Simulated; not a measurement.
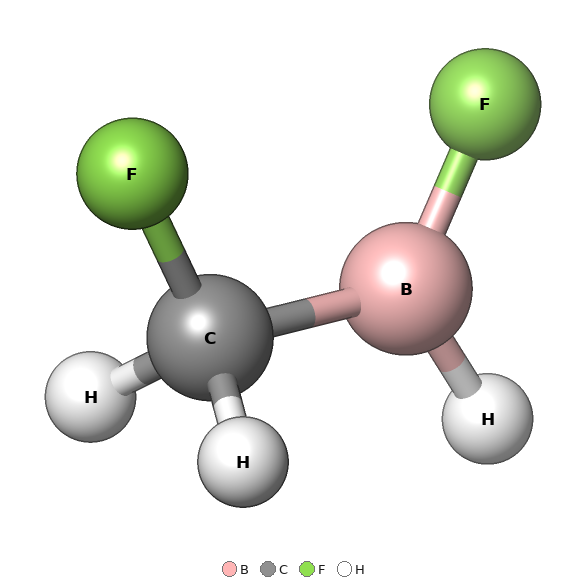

The geometry was computed by an optimisation with PBE0-D4/def2-TZVP. No frequency run is at hand to confirm it as a minimum. Level of theory: RKS PBE0-D4/def2-TZVPP.

Question: What is the LUMO energy (Kohn–Sham orbital)?

Answer: −0.85 eV.

Question: Estimate the dispersion correction.

Answer: −6.3 kJ/mol.

Question: Estimate the HOMO energy (Kohn–Sham orbital).

Answer: −8.96 eV.

Run time: the PBE0-D4/def2-TZVPP run behind this (7 atoms in its input) took 1.8 s (wall time) on 2 threads of Arm Neoverse V1. The host was shared with other jobs. The program was a development build.
